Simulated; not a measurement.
**Single-point calculation of W4S8F (part 1 of 2)**

The run: single-point calculation of W4S8F (slab, 13 atoms in the cell). Method and program: DFT PBE+D3(BJ), scalar-relativistic, plane waves, PAW, PAW set soft_1, spin-polarised.

Figures and captions count atoms from 1; the log counts them from 0 in places.

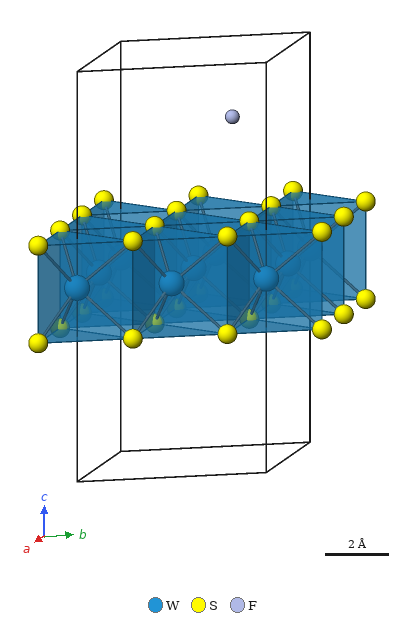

Figure 1. The structure as given in the input (polyhedral view of the cell of the calculation, with the vacuum cut short, seen slightly off an axis; polyhedra are completed across the faces of the cell).

**Input**
```yaml
crystal:
  lattice:
    - [6.3191889725, -1.0e-10, 0.0]
    - [-3.1595944862, 5.4725781815, 0.0]
    - [0.0, 0.0, 20.2518819537]
  atoms:
    - { symbol: W, position: [0.0, 0.0, 0.2753295219] }
    - { symbol: W, position: [0.0, 0.5, 0.2753295219] }
    - { symbol: W, position: [0.5, 0.0, 0.2753295219] }
    - { symbol: W, position: [0.5, 0.5, 0.2753295219] }
    - { symbol: S, position: [0.1666666667, 0.3333333333, 0.3531465357] }
    - { symbol: S, position: [0.1666666667, 0.8333333333, 0.3531465357] }
    - { symbol: S, position: [0.6666666667, 0.3333333333, 0.3531465357] }
    - { symbol: S, position: [0.6666666667, 0.8333333333, 0.3531465357] }
    - { symbol: S, position: [0.1666666667, 0.3333333333, 0.1975125082] }
    - { symbol: S, position: [0.1666666667, 0.8333333333, 0.1975125082] }
    - { symbol: S, position: [0.6666666667, 0.3333333333, 0.1975125082] }
    - { symbol: S, position: [0.6666666667, 0.8333333333, 0.1975125082] }
    - { symbol: F, position: [0.3333333333, 0.6666666667, 0.5062187296], spin: 1.0 }
basis:
  ecutwfc: 420
kpoints:
  mp_grid: { grid: [6, 6, 1] }
hamiltonian:
  xc: pbe
  pseudopotentials: { kind: paw, paw: { folder: soft_1 } }
  dispersion: d3bj
scf:
  occupations: { method: gaussian, width: 0.05 }
output:
  forces: true
  eigenvalues: true
  populations: true
magnetization:
  spin_polarized: true
efield:
  axis: 3
  dipole_correction: true
  ramp_width: 0.04
```

Run on 2 threads of Arm Neoverse N1, 98 GiB of memory available, shared host.

Run as:
```bash
dft run input.yaml --threads 2 --pin off --max-ram 6144MiB --backend cpu --events-out ev --progress --plain --runs-dir out
```

**Output**
```
Engine: dft, aarch64-unknown-linux-gnu
Pseudopotentials: kind: paw
Pseudopotential: W, paw, valence charge 14, recommended cutoff 420 eV (normal), [file]
Pseudopotential: S, paw, valence charge 6, recommended cutoff 420 eV (normal), [file]
Pseudopotential: F, paw, valence charge 7, recommended cutoff 420 eV (normal), [file]
Functional definition: PBE
  parameter kappa = 0.804
  parameter beta = 0.06672455060314922
  exchange = pbe_x(kappa = kappa, mu = beta*pi^2/3)
  correlation = pbe_c(beta = beta)
Crystal: 13 atoms, lattice volume = 700.356 Å³
Basis set: ecut = 420 eV, 13699 PW (Γ), exchange–correlation on 90×90×288 points (8 copies of the dense FFT grid, shifted against one another)
Bands: 69, of which v1, the nominal top of the filled ones, is band 56 counted from 1 (55 counted from 0)
Symmetry: 6 space group operations
k-points: 7 of 36 (time reversal used)
Non-local potential: W, projectors of the file, l = 0: 3, l = 1: 2, l = 2: 2, l = 3: 1
Non-local potential: S, projectors of the file, l = 0: 2, l = 1: 2, l = 2: 1
Non-local potential: F, projectors of the file, l = 0: 2, l = 1: 2, l = 2: 1
PAW form: soft (Blöchl's): semilocal exchange-correlation on the pseudo side does not see the compensation charge
PAW one-centre angular grid: W, 590 points (default); XC on 64 Gauss nodes
PAW one-centre angular grid: S, 110 points (default); XC on 64 Gauss nodes
PAW one-centre angular grid: F, 110 points (default); XC on 64 Gauss nodes
Starting moments: Σ|m| = 1 μB on 1 of 13 sites
Initial wavefunctions: pseudopotential atomic-orbital guess
Functional: x = pbe(κ = 0.804, μ = 0.2195149727645171), c = pbe(β = 0.06672455060314922)
SCF iter   1: F=—  HF=-49579.988131 eV  |F-HF|=—  |Δ(HF+E_count)|=         —  Δρ=2.83e-2 (↑1.36e-2 ↓2.83e-2)  dr2=1.50e1  dr2_m=9.37e-1  M=0.103 μB ∫|m|=0.190 μB  β_m=0.33  ethr=3.10e-3  p=0.000 e·Å  D=4.43e-7 V/Å  ΔV_dip=-0.00 eV  dr2_dipole=2.18e0  V_vac-E_F(+/−)=7.01/7.01 eV  ⟨swp⟩=9.9  Hψ=5136  notcnv=0
Mixer restart at iter 1: flushing history
efield: sawtooth ramp at fractional position 0.8319 (placed from the atoms, in the widest stretch of the axis that holds none; the zero of the levels goes with the place), width 0.0400; the density the first Hamiltonian is built on has a dipole p = 0.000 e·Å; the dipole correction subtracts the counter field D = 4.43e-7 V/Å, which shifts the + side's vacuum level by -0.00 eV against the − side's; the planar-averaged density in the ramp window peaks in size at 6.5e-7 e/Å³
preconditioner: auto → Resta (q_TF=auto, 2.007 Å⁻¹)  ε∞=3.2  [insulator: Δε(μ)=0.051 eV  Ē_g=8.338 eV  σ=0.050 eV  W_gap=0.53  n_scr=84 (ndim 8)  ℏωp=12.3 eV  f_vac=0.633  D(μ)=9.45/eV (n_scr^D=52)  ε∞_Penn≈3.2  vacuum switching on, ρ_ref=5.0e-3 e/Å³]
spin=Collinear: Resta preconditioning applied to the charge; magnetization (m = ρ↑ − ρ↓) channel mixes plain (no charge-response kernel on spin).
SCF iter   2: F=—  HF=-49579.515527 eV  |F-HF|=—  |Δ(HF+E_count)|=   4.73e-1  Δρ=1.10e-2 (↑9.55e-3 ↓1.10e-2)  dr2=4.54e0  dr2_m=1.17e-2  M=0.876 μB ∫|m|=0.883 μB  β_m=0.29  ethr=3.10e-3  p=-0.581 e·Å  D=-1.50e-1 V/Å  ΔV_dip=3.04 eV  dr2_dipole=3.67e-1  V_vac-E_F(+/−)=9.30/6.26 eV  ⟨swp⟩=3.2  Hψ=1898  notcnv=0  defer=94
preconditioner: auto → LDOS  [metal: Δε(μ)=0.022 eV  Ē_g=8.459 eV  σ=0.050 eV  W_gap=0.24  n_scr=84 (ndim 8)  ℏωp=12.5 eV  f_vac=0.633  D(μ)=24.85/eV (n_scr^D=214)]
spin=Collinear: LDOS preconditioning applied to the charge; magnetization (m = ρ↑ − ρ↓) channel mixes plain (no charge-response kernel on spin).
density mixer auto → msr1: a metal under ldos (density of states about μ 0.77 of a free-electron gas's, 84 screened modes)
SCF iter   3: F=—  HF=-49579.003485 eV  |F-HF|=—  |Δ(HF+E_count)|=   5.12e-1  Δρ=5.87e-3 (↑5.87e-3 ↓5.73e-3)  dr2=9.62e-1  dr2_m=3.32e-3  M=0.717 μB ∫|m|=0.727 μB  β_m=0.47  ethr=3.10e-3  p=-0.553 e·Å  D=-1.43e-1 V/Å  ΔV_dip=2.89 eV  dr2_dipole=1.34e-2  V_vac-E_F(+/−)=8.93/6.04 eV  ⟨swp⟩=2.1  Hψ=1267  notcnv=0  defer=84
SCF iter   4: F=—  HF=-49578.819125 eV  |F-HF|=—  |Δ(HF+E_count)|=   1.84e-1  Δρ=1.73e-3 (↑1.63e-3 ↓1.73e-3)  dr2=6.55e-2  dr2_m=9.70e-4  M=0.770 μB ∫|m|=0.780 μB  β_m=0.61  ethr=8.66e-4  p=-0.632 e·Å  D=-1.63e-1 V/Å  ΔV_dip=3.31 eV  dr2_dipole=3.57e-3  V_vac-E_F(+/−)=9.03/5.72 eV  ⟨swp⟩=3.6  Hψ=2077  notcnv=0  defer=84
SCF iter   5: F=—  HF=-49578.942722 eV  |F-HF|=—  |Δ(HF+E_count)|=         —  Δρ=1.57e-2 (↑7.76e-4 ↓1.57e-2)  dr2=4.34e-1  dr2_m=4.05e-1  M=0.858 μB ∫|m|=0.903 μB  β_m=1.00  ethr=5.90e-5  p=-0.615 e·Å  D=-1.59e-1 V/Å  ΔV_dip=3.22 eV  dr2_dipole=5.73e-3  V_vac-E_F(+/−)=8.97/5.76 eV  ⟨swp⟩=2.5  Hψ=1811  notcnv=0  defer=84  κ⁻¹=1.2e-3(r=3)
SCF iter   6: F=—  HF=-49578.858564 eV  |F-HF|=—  |Δ(HF+E_count)|=   8.42e-2  Δρ=4.85e-3 (↑2.64e-3 ↓4.85e-3)  dr2=5.76e-1  dr2_m=1.83e-2  M=0.921 μB ∫|m|=0.974 μB  β_m=0.61  ethr=4.50e-5  p=-0.642 e·Å  D=-1.66e-1 V/Å  ΔV_dip=3.36 eV  dr2_dipole=1.37e-1  V_vac-E_F(+/−)=8.89/5.53 eV  ⟨swp⟩=3.6  Hψ=2531  notcnv=0  defer=84
SCF iter   7: F=—  HF=-49578.885588 eV  |F-HF|=—  |Δ(HF+E_count)|=   2.70e-2  Δρ=1.24e-3 (↑9.52e-4 ↓1.24e-3)  dr2=7.78e-2  dr2_m=6.49e-4  M=0.826 μB ∫|m|=0.880 μB  β_m=0.49  ethr=4.50e-5  p=-0.530 e·Å  D=-1.37e-1 V/Å  ΔV_dip=2.78 eV  dr2_dipole=4.07e-3  V_vac-E_F(+/−)=8.64/5.86 eV  ⟨swp⟩=3.0  Hψ=2261  notcnv=0  defer=84
SCF iter   8: F=—  HF=-49578.878556 eV  |F-HF|=—  |Δ(HF+E_count)|=   7.03e-3  Δρ=7.87e-4 (↑4.36e-4 ↓7.87e-4)  dr2=2.96e-3  dr2_m=6.25e-4  M=0.824 μB ∫|m|=0.878 μB  β_m=0.57  ethr=4.50e-5  p=-0.554 e·Å  D=-1.43e-1 V/Å  ΔV_dip=2.90 eV  dr2_dipole=1.67e-4  V_vac-E_F(+/−)=8.63/5.72 eV  ⟨swp⟩=2.0  Hψ=1417  notcnv=0  defer=84
SCF iter   9: F=—  HF=-49578.880957 eV  |F-HF|=—  |Δ(HF+E_count)|=   2.40e-3  Δρ=6.10e-4 (↑1.32e-4 ↓6.10e-4)  dr2=1.20e-3  dr2_m=5.70e-4  M=0.812 μB ∫|m|=0.865 μB  β_m=0.78  ethr=2.67e-6  p=-0.553 e·Å  D=-1.43e-1 V/Å  ΔV_dip=2.90 eV  dr2_dipole=2.07e-4  V_vac-E_F(+/−)=8.63/5.73 eV  ⟨swp⟩=2.4  Hψ=1528  notcnv=0  defer=84
SCF iter  10: F=—  HF=-49578.881784 eV  |F-HF|=—  |Δ(HF+E_count)|=   8.26e-4  Δρ=2.67e-4 (↑1.13e-4 ↓2.67e-4)  dr2=1.24e-3  dr2_m=7.71e-5  M=0.813 μB ∫|m|=0.867 μB  β_m=0.62  ethr=1.08e-6  p=-0.558 e·Å  D=-1.44e-1 V/Å  ΔV_dip=2.92 eV  dr2_dipole=2.32e-4  V_vac-E_F(+/−)=8.65/5.73 eV  ⟨swp⟩=2.5  Hψ=1446  notcnv=0  defer=84
SCF iter  11: F=—  HF=-49578.881764 eV  |F-HF|=—  |Δ(HF+E_count)|=   1.96e-5  Δρ=5.30e-5 (↑3.42e-5 ↓5.30e-5)  dr2=5.83e-5  dr2_m=1.26e-6  M=0.815 μB ∫|m|=0.868 μB  β_m=0.57  ethr=1.08e-6  p=-0.562 e·Å  D=-1.45e-1 V/Å  ΔV_dip=2.94 eV  dr2_dipole=9.81e-6  V_vac-E_F(+/−)=8.67/5.73 eV  ⟨swp⟩=2.0  Hψ=1321  notcnv=0  defer=84
SCF iter  12: F=—  HF=-49578.881768 eV  |F-HF|=—  |Δ(HF+E_count)|=   3.77e-6  Δρ=1.89e-5 (↑1.06e-5 ↓1.89e-5)  dr2=3.68e-6  dr2_m=4.63e-7  M=0.816 μB ∫|m|=0.869 μB  β_m=0.79  ethr=5.25e-8  p=-0.563 e·Å  D=-1.45e-1 V/Å  ΔV_dip=2.94 eV  dr2_dipole=6.17e-9  V_vac-E_F(+/−)=8.67/5.72 eV  ⟨swp⟩=2.6  Hψ=1582  notcnv=0  defer=84
SCF iter  13: F=—  HF=-49578.881772 eV  |F-HF|=—  |Δ(HF+E_count)|=   4.01e-6  Δρ=7.46e-6 (↑5.46e-6 ↓7.46e-6)  dr2=2.20e-6  dr2_m=5.12e-8  M=0.816 μB ∫|m|=0.870 μB  β_m=0.65  ethr=3.32e-9  p=-0.563 e·Å  D=-1.45e-1 V/Å  ΔV_dip=2.94 eV  dr2_dipole=7.56e-9  V_vac-E_F(+/−)=8.67/5.72 eV  ⟨swp⟩=3.7  Hψ=2319  notcnv=0  defer=84
SCF iter  14: F=—  HF=-49578.881772 eV  |F-HF|=—  |Δ(HF+E_count)|=   1.67e-7  Δρ=2.47e-6 (↑2.47e-6 ↓2.44e-6)  dr2=3.43e-7  dr2_m=7.84e-9  M=0.816 μB ∫|m|=0.870 μB  β_m=0.67  ethr=1.99e-9  p=-0.563 e·Å  D=-1.45e-1 V/Å  ΔV_dip=2.94 eV  dr2_dipole=1.13e-8  V_vac-E_F(+/−)=8.67/5.72 eV  ⟨swp⟩=2.0  Hψ=1442  notcnv=0  defer=84
SCF iter  15: F=—  HF=-49578.881773 eV  |F-HF|=—  |Δ(HF+E_count)|=   4.66e-7  Δρ=4.22e-6 (↑1.03e-6 ↓4.22e-6)  dr2=1.82e-7  dr2_m=3.36e-8  M=0.816 μB ∫|m|=0.870 μB  β_m=0.60  ethr=3.09e-10  p=-0.563 e·Å  D=-1.45e-1 V/Å  ΔV_dip=2.94 eV  dr2_dipole=3.73e-8  V_vac-E_F(+/−)=8.67/5.73 eV  ⟨swp⟩=2.9  Hψ=2011  notcnv=0  defer=84
SCF iter  16: F=—  HF=-49578.881773 eV  |F-HF|=—  |Δ(HF+E_count)|=   6.71e-8  Δρ=3.56e-6 (↑4.97e-7 ↓3.56e-6)  dr2=1.48e-7  dr2_m=2.30e-8  M=0.816 μB ∫|m|=0.870 μB  β_m=0.62  ethr=9.01e-11  p=-0.563 e·Å  D=-1.45e-1 V/Å  ΔV_dip=2.94 eV  dr2_dipole=4.37e-8  V_vac-E_F(+/−)=8.67/5.73 eV  ⟨swp⟩=15.2  Hψ=4651  notcnv=0
SCF iter  17: F=—  HF=-49578.881773 eV  |F-HF|=—  |Δ(HF+E_count)|=   8.89e-9  Δρ=1.49e-6 (↑2.62e-7 ↓1.49e-6)  dr2=3.07e-8  dr2_m=4.10e-9  M=0.816 μB ∫|m|=0.870 μB  β_m=0.70  ethr=9.01e-11  p=-0.563 e·Å  D=-1.45e-1 V/Å  ΔV_dip=2.94 eV  dr2_dipole=6.03e-9  V_vac-E_F(+/−)=8.67/5.73 eV  ⟨swp⟩=2.3  Hψ=2559  notcnv=0
SCF iter  18: F=—  HF=-49578.881773 eV  |F-HF|=—  |Δ(HF+E_count)|=   9.64e-9  Δρ=2.12e-6 (↑2.05e-7 ↓2.12e-6)  dr2=3.98e-8  dr2_m=7.34e-9  M=0.817 μB ∫|m|=0.870 μB  β_m=0.81  ethr=2.76e-11  p=-0.563 e·Å  D=-1.45e-1 V/Å  ΔV_dip=2.94 eV  dr2_dipole=6.04e-9  V_vac-E_F(+/−)=8.67/5.73 eV  ⟨swp⟩=3.0  Hψ=1786  notcnv=0
SCF iter  19: F=-49578.881773 eV  HF=-49578.881773 eV  |F-HF|=4.06e-9  |Δ(HF+E_count)|=   7.57e-9  Δρ=7.52e-7 (↑1.22e-7 ↓7.52e-7)  dr2=5.70e-9  dr2_m=9.96e-10  M=0.816 μB ∫|m|=0.870 μB  ethr=2.76e-11  p=-0.563 e·Å  D=-1.45e-1 V/Å  ΔV_dip=2.94 eV  dr2_dipole=1.09e-9  V_vac-E_F(+/−)=8.67/5.73 eV  ⟨swp⟩=3.0  Hψ=1947  notcnv=0
SCF 1 converged in 19 iterations: F = -49578.881773 eV  dr2 = 5.70e-9
  greatest PAW one-centre occupation: 0.999 electrons in one spin orbital (limit 2), on the W atom at site 0 (counted from 0), in its partial waves of l = 0
```

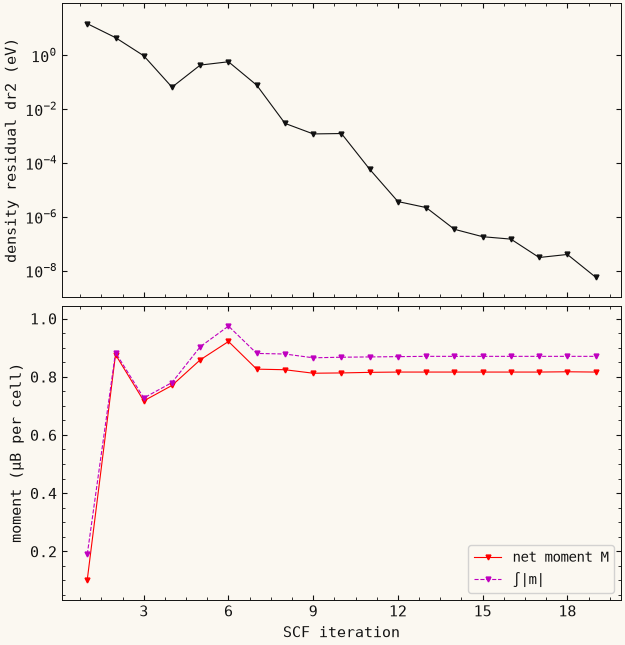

Figure 2. Convergence of the self-consistent field: density residual dr2 and magnetic moment against the SCF iteration. The residual comes down, with one marked jump up, by a factor of about 7, at step 5. The net moment goes from 0.1 to 0.8 μB per cell.

```
SCF converged after 19 iterations
Magnetization: 0.8165 μB (55.9082 up, 55.0918 down)
Absolute magnetization: 0.8706 μB (∫|ρ↑−ρ↓|, with the PAW one-centre terms)
Spin contamination: 0.0264 ħ² per cell (⟨S²⟩ above its minimum at these occupations)
Per-site moments (μB) at R_I (Å): [(0.021825612537705645, 0.9943961743958781), (0.006677843398478812, 0.9943961743958779), (0.00667784339847888, 0.9943961743958781), (0.00667784339847882, 0.9943961743958781), (0.007448562873992652, 0.9943961749420049), (0.0074485628739927, 0.9943961749420049), (0.0039620105384152, 0.9943961749420049), (0.007448562873992764, 0.9943961749420052), (3.0380461788165063e-6, 0.9943961743958781), (3.0380461788856644e-6, 0.9943961743958781), (0.000822660214773583, 0.9943961743958779), (3.038046178912338e-6, 0.9943961743958781), (0.7152243572019245, 1.4837206481258312)]
Free energy (F): -49578.881773 eV
Harris-Foulkes:  -49578.881773 eV  (|F-HF|=4.06e-9)
Internal energy: -49578.873720 eV  (E = F + TS)
E sigma→0 (E₀):  -49578.877746 eV
Entropy (-TS):   -0.008053 eV (-0.619 meV/atom)
Fermi energy:    -1.719892 eV
```
